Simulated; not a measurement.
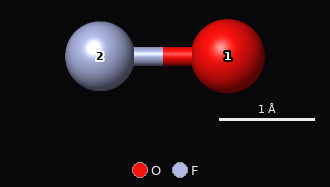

The input geometry (ball-and-stick view, seen on its broad side; atoms are numbered from 1 in the order of the input).

# Frequency calculation of OF

The run: frequency calculation of OF (Oxygen monofluoride), multiplicity 2. Method and program: MP2/6-31G*, UHF.

The geometry was optimised with MP2/6-31G*. Figures and captions count atoms from 1; the log counts them from 0 in places.

What the program printed:
```
Functional definition: HF
  name "HF"
  exchange = exact_x
  correlation = 0
these checks for a lower state are left out or cut short: cluster_reference
271 factors; integrals over basis functions are off by at most 1.1e-4 eV
mean field evaluation 1: about -4736.9253 eV, gradient 1.4e1 eV
mean field evaluation 2: about -4736.9451 eV, gradient 1.4e1 eV
mean field evaluation 4: about -4737.9770 eV, gradient 2.3e0 eV
mean field evaluation 8: about -4738.1136 eV, gradient 4.0e-1 eV
mean field evaluation 16: about -4738.1227 eV, gradient 4.6e-6 eV
mean field -4738.12273901 eV, -174.1227990436 hartree, gradient 4.6e-6 eV, S^2 0.765952; 2 other end points of the search recorded, 0 dependent functions left out
2 core orbitals not correlated: weight in the atoms' cores, before any rotation towards them, 1.000 or more for the frozen orbitals, at most 0.000 for the correlated occupied ones
reference -4738.12273901 eV, -174.1227990436 hartree; 7, 6 occupied and 21, 22 virtual orbitals, 271 factors
second order -8.58470876 eV of doubles, -0.00000000 eV of singles
the calculation of the forces begins
mean field evaluation 32: about -4738.1227 eV, gradient 4.6e-6 eV
these checks for a lower state are left out or cut short: starts, cluster_reference, orbital_swaps, neighbouring_geometries, increment
271 factors; integrals over basis functions are off by at most 1.1e-4 eV
mean field -4738.12273735 eV, -174.1227989828 hartree, gradient 1.4e-6 eV, S^2 0.765953; 0 other end points of the search recorded, 0 dependent functions left out
[... from here on the field's lines of each further geometry are left out, up to the last ...]
2 core orbitals not correlated: weight in the atoms' cores, before any rotation towards them, 1.000 or more for the frozen orbitals, at most 0.000 for the correlated occupied ones
reference -4738.12084771 eV, -174.1227295399 hartree; 7, 6 occupied and 21, 22 virtual orbitals, 271 factors
second order -8.58635898 eV of doubles, -0.00000000 eV of singles
the calculation of the forces begins
these checks for a lower state are left out or cut short: starts, cluster_reference, orbital_swaps, neighbouring_geometries, increment
271 factors; integrals over basis functions are off by at most 1.1e-4 eV
mean field -4738.12440138 eV, -174.1228601346 hartree, gradient 2.7e-6 eV, S^2 0.765238; 0 other end points of the search recorded, 0 dependent functions left out
2 core orbitals not correlated: weight in the atoms' cores, before any rotation towards them, 1.000 or more for the frozen orbitals, at most 0.000 for the correlated occupied ones
reference -4738.12440138 eV, -174.1228601346 hartree; 7, 6 occupied and 21, 22 virtual orbitals, 271 factors
second order -8.58281123 eV of doubles, -0.00000000 eV of singles
the calculation of the forces begins
Total energy: -4746.70744777 eV, -174.4382812717 hartree
Atom 0 at     0.000000     0.000000    -0.022750 Å, force    -0.000000    -0.000000    -0.000031 eV/Å
Atom 1 at     0.000000     0.000000     1.321200 Å, force     0.000000     0.000000     0.000031 eV/Å
Dipole moment:     0.000000    -0.000000    -0.018773 e Å
Vibrations: 1544.72 cm⁻¹, zero-point energy 0.095760 eV
Checks for a lower state left out: cluster_reference
```

This output came from the following input.

The input:
```yaml
crystal:
  periodic: [false, false, false]
  atoms:
    - {symbol: O, position_ang: [0.000000, 0.000000, -0.022750]}
    - {symbol: F, position_ang: [-0.000000, -0.000000, 1.321200]}
basis:
  gaussian:
    orbitals: "6-31G*"
magnetization:
  spin_polarized: true
  initial_magnetization: 1
phonons:
  temperatures: {t_min: 298.15, t_max: 298.15, t_step: 1}
correlation:
  method: mp2
```

Launched with:
```bash
dft run input.yaml --threads 1 --pin off --max-ram 3480MiB --events-out events.jsonl --progress --plain --runs-dir runs
```

Results in brief:

```csv
quantity,value
outcome,converged
total energy,−174.438281 hartree
SCF energy,−174.122799 hartree
MP2 energy,−174.438281 hartree
correlation energy,−0.315482 hartree
basis functions,30
largest force,0.000 eV/Å
⟨S²⟩,0.766
SCF solution under orbital rotations,stable
zero-point energy,0.003519 hartree
"wavenumbers, lowest and highest",1545 cm⁻¹
hardware,"1 thread of Arm Neoverse V1, 24 GiB of memory available, shared host"
wall time,2 s
peak memory,0.083 GiB
```
